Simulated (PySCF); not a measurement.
Input

```
{"job": {"kind": "nmr", "xc": "PBE0", "basis": "pcSseg-1"}, "charge": 0, "multiplicity": 1}
C     -3.290458    -0.091740    -0.773288
P     -2.181559     0.752273     0.448877
C     -2.057900    -0.598912     1.705815
C     -0.630557     0.490378    -0.456456
C      0.518750     0.066251     0.065265
P      2.005598    -0.182855    -0.916246
S      2.635744    -2.013961    -0.960156
C      3.305121     0.976062    -0.240110
O      3.740535     0.478405     0.985654
H     -3.324371     0.492625    -1.690762
H     -4.294885    -0.137484    -0.356833
H     -2.940441    -1.099543    -0.992270
H     -1.399407    -0.288506     2.514392
H     -1.686288    -1.519896     1.258222
H     -3.049610    -0.767632     2.121769
H     -0.657225     0.815669    -1.491610
H      0.611749    -0.268413     1.091587
H      1.678171     0.414604    -2.141924
H      2.880977     1.967373    -0.063178
H      4.123529     1.053763    -0.974312
H      4.003609    -0.448965     0.865094
```

Launched as:

```sh
OMP_NUM_THREADS=1 python probes_run.py task.json out
```

Geometry: GFN2-xTB.

Computed with PBE0/pcSseg-1, SCF density, gas phase, non-relativistic (PySCF).

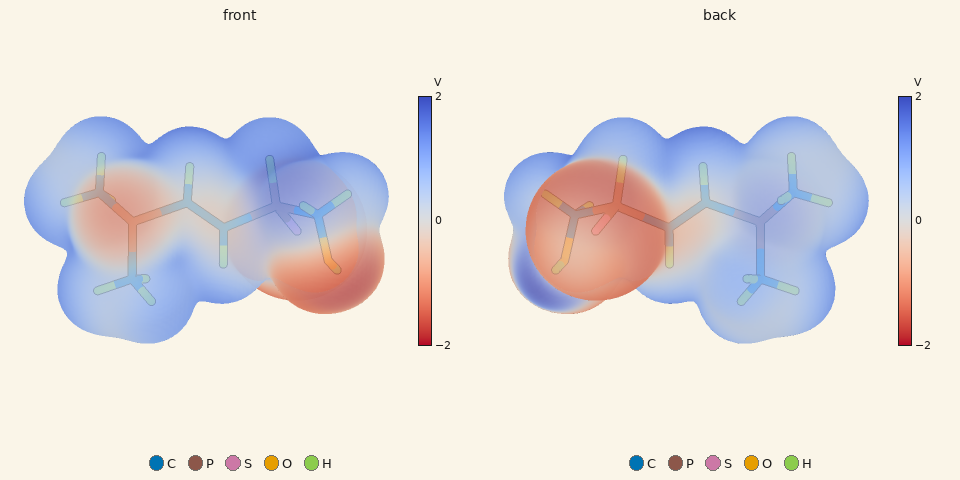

C₅H₁₂OP₂S. The molecular electrostatic potential painted on the density surface at 0.002 e/bohr³, seen from the front and from behind; the colour scale runs from red (negative) to blue (positive).

> Describe the electrostatic potential map.

The most negative region (about −1.4 V) lies over O9, the most positive (about +1.5 V) over P6, C8 and H21. O9 is a likely acceptor of a hydrogen bond.

Cost: the PBE0/pcSseg-1 NMR shielding run behind this (21 atoms in its input) took 3.1 min (wall time) on one thread (processor not recorded).
